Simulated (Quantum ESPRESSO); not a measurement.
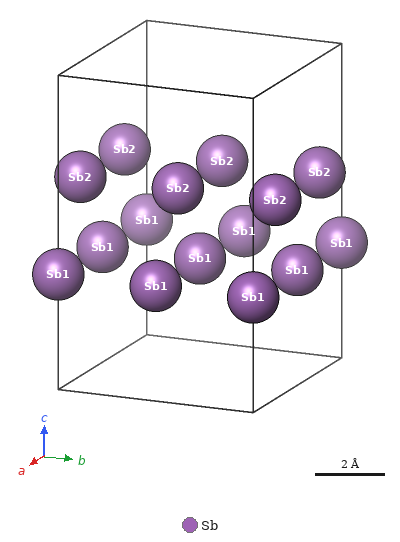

**Figure 1.** The input geometry (spheres-only view of the 2 × 2 repeat of the cell, with the vacuum cut short, seen slightly off an axis; atoms are numbered from 1 in the order of the input).

Run report: Sb, workfunction calculation (part 1 of 2)

- system: Sb (2 atoms in the cell)
- method: Kohn-Sham DFT of a periodic cell, PBE, PseudoDojo 0.4.1 SR PBE standard, no spin polarisation (Quantum ESPRESSO 7.5)

## What the program printed
```
This program is part of the open-source Quantum ESPRESSO suite
     for quantum simulation of materials; please cite
         "P. Giannozzi et al., J. Phys.:Condens. Matter 21 395502 (2009);
         "P. Giannozzi et al., J. Phys.:Condens. Matter 29 465901 (2017);
         "P. Giannozzi et al., J. Chem. Phys. 152 154105 (2020);
          URL
     in publications or presentations arising from this work. More details at

     Message from routine setup:
     using ibrav=0 with symmetry is DISCOURAGED, use correct ibrav instead

     K-points division:     npool     =       2
     Subspace diagonalization in iterative solution of the eigenvalue problem:
     a serial algorithm will be used

     G-vector sticks info
     --------------------
     sticks:   dense  smooth     PW     G-vecs:    dense   smooth      PW
     Sum         915     915    261               205599   205599   32097

     Using Slab Decomposition

     bravais-lattice index     =            0
     lattice parameter (alat)  =       8.0000  a.u.
     unit-cell volume          =    2126.0963 (a.u.)^3
     number of atoms/cell      =            2
     number of atomic types    =            1
     number of electrons       =        30.00
     number of Kohn-Sham states=           22
     kinetic-energy cutoff     =      80.0000  Ry
     charge density cutoff     =     320.0000  Ry
     scf convergence threshold =      2.0E-09
     mixing beta               =       0.3000
     number of iterations used =            8  local-TF  mixing
     Exchange-correlation= PBE
                           (   1   4   3   4   0   0   0)

     celldm(1)=   8.000000  celldm(2)=   0.000000  celldm(3)=   0.000000
     celldm(4)=   0.000000  celldm(5)=   0.000000  celldm(6)=   0.000000

     crystal axes: (cart. coord. in units of alat)
               a(1) = (   0.763109  -0.000000   0.000000 )
               a(2) = (  -0.000000   0.734584   0.000000 )
               a(3) = (   0.000000   0.000000   7.407726 )

     reciprocal axes: (cart. coord. in units 2 pi/alat)
               b(1) = (  1.310428  0.000000 -0.000000 )
               b(2) = (  0.000000  1.361315 -0.000000 )
               b(3) = ( -0.000000 -0.000000  0.134994 )

     PseudoPot. # 1 for Sb read from file:
     Sb.upf
     Pseudo is Norm-conserving + core correction, Zval = 15.0
     Generated using ONCVPSP code by D. R. Hamann
     Using radial grid of 1434 points,  6 beta functions with:
                l(1) =   0
                l(2) =   0
                l(3) =   1
                l(4) =   1
                l(5) =   2
                l(6) =   2

     atomic species   valence    mass     pseudopotential
     Sb               15.00   121.76000     Sb( 1.00)

      4 Sym. Ops. (no inversion) found

   Cartesian axes

     site n.     atom                  positions (alat units)
         1        Sb     tau(   1) = (   0.0000000   0.0000000   1.8251156  )
         2        Sb     tau(   2) = (   0.3815546   0.0000000   2.4267712  )

     number of k points=    25  Fermi-Dirac smearing, width (Ry)=  0.0037
                       cart. coord. in units 2pi/alat
        k(    1) = (   0.0000000   0.0000000   0.0000000), wk =   0.0277778
        k(    2) = (   0.0000000   0.1512572   0.0000000), wk =   0.0555556
        k(    3) = (   0.0000000   0.3025145   0.0000000), wk =   0.0555556
        k(    4) = (   0.0000000   0.4537717   0.0000000), wk =   0.0555556
        k(    5) = (   0.0000000   0.6050289   0.0000000), wk =   0.0555556
        k(    6) = (   0.1638036   0.0000000   0.0000000), wk =   0.0555556
        k(    7) = (   0.1638036   0.1512572   0.0000000), wk =   0.1111111
        k(    8) = (   0.1638036   0.3025145   0.0000000), wk =   0.1111111
        k(    9) = (   0.1638036   0.4537717   0.0000000), wk =   0.1111111
        k(   10) = (   0.1638036   0.6050289   0.0000000), wk =   0.1111111
        k(   11) = (   0.3276071   0.0000000   0.0000000), wk =   0.0555556
        k(   12) = (   0.3276071   0.1512572   0.0000000), wk =   0.1111111
        k(   13) = (   0.3276071   0.3025145   0.0000000), wk =   0.1111111
        k(   14) = (   0.3276071   0.4537717   0.0000000), wk =   0.1111111
        k(   15) = (   0.3276071   0.6050289   0.0000000), wk =   0.1111111
        k(   16) = (   0.4914107   0.0000000   0.0000000), wk =   0.0555556
        k(   17) = (   0.4914107   0.1512572   0.0000000), wk =   0.1111111
        k(   18) = (   0.4914107   0.3025145   0.0000000), wk =   0.1111111
        k(   19) = (   0.4914107   0.4537717   0.0000000), wk =   0.1111111
        k(   20) = (   0.4914107   0.6050289   0.0000000), wk =   0.1111111
        k(   21) = (  -0.6552142   0.0000000   0.0000000), wk =   0.0277778
        k(   22) = (  -0.6552142   0.1512572   0.0000000), wk =   0.0555556
        k(   23) = (  -0.6552142   0.3025145   0.0000000), wk =   0.0555556
        k(   24) = (  -0.6552142   0.4537717   0.0000000), wk =   0.0555556
        k(   25) = (  -0.6552142   0.6050289   0.0000000), wk =   0.0555556

     Dense  grid:   205599 G-vectors     FFT dimensions: (  36,  36, 360)

     Initial potential from superposition of free atoms

     starting charge      29.9989, renormalised to      30.0000

     negative rho (up, down):  2.013E-05 0.000E+00
     Starting wfcs are   18 randomized atomic wfcs +    4 random wfcs

     Self-consistent Calculation

     iteration #  1     ecut=    80.00 Ry     beta= 0.30
     Davidson diagonalization with overlap
     ethr =  1.00E-02,  avg # of iterations =  7.6

     Threshold (ethr) on eigenvalues was too large:
     Diagonalizing with lowered threshold

     Davidson diagonalization with overlap
     ethr =  4.47E-05,  avg # of iterations =  9.8

     total energy              =    -363.78302039 Ry
     estimated scf accuracy    <       0.01374695 Ry

     iteration #  2     ecut=    80.00 Ry     beta= 0.30
     Davidson diagonalization with overlap
     ethr =  4.58E-05,  avg # of iterations =  2.0

     negative rho (up, down):  1.504E-06 0.000E+00

     total energy              =    -363.77994899 Ry
     estimated scf accuracy    <       0.00975019 Ry

     iteration #  3     ecut=    80.00 Ry     beta= 0.30
     Davidson diagonalization with overlap
     ethr =  3.25E-05,  avg # of iterations =  5.1

     total energy              =    -363.78102609 Ry
     estimated scf accuracy    <       0.00087804 Ry

     iteration #  4     ecut=    80.00 Ry     beta= 0.30
     Davidson diagonalization with overlap
     ethr =  2.93E-06,  avg # of iterations =  6.7

     total energy              =    -363.78082528 Ry
     estimated scf accuracy    <       0.00061579 Ry

     iteration #  5     ecut=    80.00 Ry     beta= 0.30
     Davidson diagonalization with overlap
     ethr =  2.05E-06,  avg # of iterations =  5.9

     total energy              =    -363.78086221 Ry
     estimated scf accuracy    <       0.00028527 Ry

     iteration #  6     ecut=    80.00 Ry     beta= 0.30
     Davidson diagonalization with overlap
     ethr =  9.51E-07,  avg # of iterations =  5.2

     negative rho (up, down):  1.643E-03 0.000E+00

     total energy              =    -363.78086386 Ry
     estimated scf accuracy    <       0.00018805 Ry

     iteration #  7     ecut=    80.00 Ry     beta= 0.30
     Davidson diagonalization with overlap
     ethr =  6.27E-07,  avg # of iterations =  6.3

     negative rho (up, down):  3.756E-03 0.000E+00

     total energy              =    -363.78088500 Ry
     estimated scf accuracy    <       0.00011810 Ry

     iteration #  8     ecut=    80.00 Ry     beta= 0.30
     Davidson diagonalization with overlap
     ethr =  3.94E-07,  avg # of iterations =  6.2

     negative rho (up, down):  3.851E-03 0.000E+00

     total energy              =    -363.78090338 Ry
     estimated scf accuracy    <       0.00006640 Ry

     iteration #  9     ecut=    80.00 Ry     beta= 0.30
     Davidson diagonalization with overlap
     ethr =  2.21E-07,  avg # of iterations =  1.7

     negative rho (up, down):  1.964E-03 0.000E+00

     total energy              =    -363.78085072 Ry
     estimated scf accuracy    <       0.00005012 Ry

     iteration # 10     ecut=    80.00 Ry     beta= 0.30
     Davidson diagonalization with overlap
     ethr =  1.67E-07,  avg # of iterations =  7.9

     negative rho (up, down):  1.349E-03 0.000E+00

     total energy              =    -363.78086801 Ry
     estimated scf accuracy    <       0.00001914 Ry

     iteration # 11     ecut=    80.00 Ry     beta= 0.30
     Davidson diagonalization with overlap
     ethr =  6.38E-08,  avg # of iterations =  4.6

     negative rho (up, down):  3.604E-04 0.000E+00

     total energy              =    -363.78087053 Ry
     estimated scf accuracy    <       0.00000330 Ry

     iteration # 12     ecut=    80.00 Ry     beta= 0.30
     Davidson diagonalization with overlap
     ethr =  1.10E-08,  avg # of iterations =  7.0

     negative rho (up, down):  1.018E-04 0.000E+00

     total energy              =    -363.78087011 Ry
     estimated scf accuracy    <       0.00000104 Ry

     iteration # 13     ecut=    80.00 Ry     beta= 0.30
     Davidson diagonalization with overlap
     ethr =  3.47E-09,  avg # of iterations =  5.1

     negative rho (up, down):  2.515E-05 0.000E+00

     total energy              =    -363.78087035 Ry
     estimated scf accuracy    <       0.00000007 Ry

     iteration # 14     ecut=    80.00 Ry     beta= 0.30
     Davidson diagonalization with overlap
     ethr =  2.17E-10,  avg # of iterations =  5.0

     negative rho (up, down):  1.125E-05 0.000E+00

     total energy              =    -363.78087034 Ry
     estimated scf accuracy    <          2.2E-09 Ry

     iteration # 15     ecut=    80.00 Ry     beta= 0.30
     Davidson diagonalization with overlap
     ethr =  7.41E-12,  avg # of iterations =  4.0

     negative rho (up, down):  1.924E-06 0.000E+00

     total energy              =    -363.78087038 Ry
     estimated scf accuracy    <          2.1E-09 Ry

     iteration # 16     ecut=    80.00 Ry     beta= 0.30
     Davidson diagonalization with overlap
     ethr =  6.95E-12,  avg # of iterations =  4.3

     End of self-consistent calculation

          k = 0.0000 0.0000 0.0000 ( 25729 PWs)   bands (ev):

   -30.4625 -30.4573 -30.4108 -30.3938 -30.3692 -30.3365 -30.3130 -30.2996
   -30.2941 -30.2889 -13.6683 -11.1125  -5.1229  -0.6079   0.7661   2.0251
     2.2162   2.6753   2.7734   3.1284   3.2505   3.4630

          k = 0.0000 0.1513 0.0000 ( 25693 PWs)   bands (ev):

   -30.4510 -30.4450 -30.4103 -30.3931 -30.3566 -30.3426 -30.3183 -30.3046
   -30.2993 -30.2885 -13.4933 -10.9333  -4.9550  -0.4273   0.1728   0.9328
     2.3245   2.4042   2.8830   2.9651   3.4508   3.6538

          k = 0.0000 0.3025 0.0000 ( 25739 PWs)   bands (ev):

   -30.4401 -30.4089 -30.4029 -30.3892 -30.3582 -30.3316 -30.3192 -30.3174
   -30.3123 -30.2876 -12.9830 -10.4055  -4.4896  -2.5019  -0.4061   0.1708
     1.3995   2.9490   3.4395   3.5383   3.7932   4.0151

          k = 0.0000 0.4538 0.0000 ( 25731 PWs)   bands (ev):

   -30.4328 -30.4073 -30.3914 -30.3759 -30.3479 -30.3468 -30.3317 -30.3271
   -30.2864 -30.2714 -12.2116  -9.5846  -4.9452  -3.6957  -2.7719   0.9685
     2.0413   3.5346   4.3533   4.3586   4.4705   4.5577

          k = 0.0000 0.6050 0.0000 ( 25684 PWs)   bands (ev):

   -30.4294 -30.4062 -30.3900 -30.3873 -30.3567 -30.3411 -30.3367 -30.3149
   -30.2857 -30.2387 -11.4683  -8.7403  -6.4617  -4.4355  -3.1188   1.8573
     2.5668   2.6079   4.9820   5.0301   5.3502   5.8482

          k = 0.1638 0.0000 0.0000 ( 25703 PWs)   bands (ev):

   -30.4573 -30.4418 -30.4208 -30.3865 -30.3601 -30.3356 -30.3180 -30.3031
   -30.2939 -30.2939 -13.4464 -10.9325  -4.9151  -1.4887  -0.1111   1.2598
     2.2391   2.4690   2.8999   3.0004   3.4757   3.6935

          k = 0.1638 0.1513 0.0000 ( 25701 PWs)   bands (ev):

   -30.4398 -30.4362 -30.4168 -30.3859 -30.3501 -30.3417 -30.3235 -30.3083
   -30.2990 -30.2933 -13.2714 -10.7531  -4.7473  -1.3202   0.0667   0.3642
     1.4725   2.5217   2.6547   3.0988   3.1919   3.6704

          k = 0.1638 0.3025 0.0000 ( 25717 PWs)   bands (ev):

   -30.4298 -30.4070 -30.3963 -30.3841 -30.3572 -30.3373 -30.3213 -30.3166
   -30.3120 -30.2913 -12.7609 -10.2246  -4.2824  -2.2941  -0.8882  -0.1033
     0.5871   1.9642   3.1971   3.6584   3.7647   4.2349

          k = 0.1638 0.4538 0.0000 ( 25726 PWs)   bands (ev):

   -30.4265 -30.4001 -30.3833 -30.3748 -30.3530 -30.3468 -30.3360 -30.3267
   -30.2875 -30.2701 -11.9888  -9.4017  -4.7380  -3.4857  -2.6127  -0.0750
     1.3759   2.6950   3.7635   4.5628   4.5697   4.7767

          k = 0.1638 0.6050 0.0000 ( 25708 PWs)   bands (ev):

   -30.4248 -30.3971 -30.3862 -30.3821 -30.3632 -30.3456 -30.3363 -30.3191
   -30.2810 -30.2376 -11.2440  -8.5531  -6.2546  -4.2750  -2.9088   0.5534
     2.1925   2.8027   3.3625   5.0572   5.5651   6.0722

          k = 0.3276 0.0000 0.0000 ( 25721 PWs)   bands (ev):
```

Time and hardware: the Quantum ESPRESSO run behind this needed 4.1 min of wall time on 2 MPI ranks of Arm Neoverse V1. The host was shared, so the time is rough.
